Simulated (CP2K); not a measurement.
# O 1s spectrum of oxalic acid

Oxalic acid (C₂H₂O₄) as a free molecule: its O 1s excitations, computed by linear-response time-dependent DFT in CP2K (PBE with 45 % exact exchange, aug-cc-pVDZ basis) at a relaxed geometry; the core level is corrected by the GW2X method. Each line is drawn as a Gaussian of 0.5 eV full width. Dashed lines mark the ionisation thresholds.

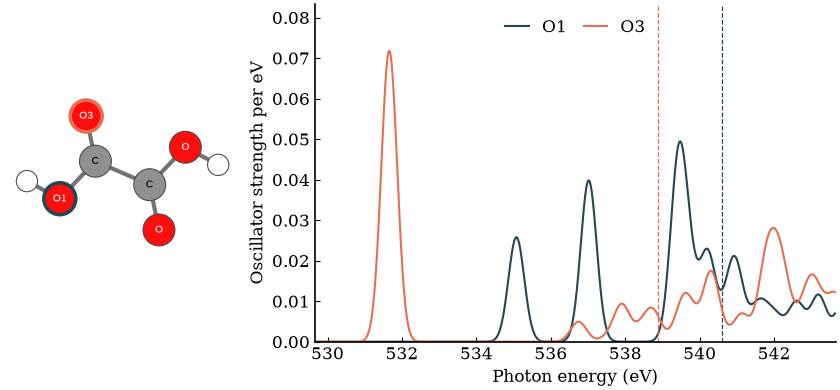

The first maxima lie at 531.7 eV for O3 (bonded to C) and 535.1 eV for O1 (bonded to C and H). The level of O1 is the deepest: its ionisation energy, 540.6 eV, exceeds that of O3 by 1.7 eV. O1 and O3 stand for several atoms each with the same bonds; the curves are for one atom. Measured lines are widened by vibrations, which aren't included, and lines and thresholds may lie up to about 3 eV away. Lines above the threshold stand for a continuum and depend on the basis set.

Run time: 14 s on 4 threads of Arm Neoverse V1, shared host (CP2K, core-level spectrum, PBEh(45%), all-electron, C2H2O4, 8 atoms, basis aug-cc-pVDZ).
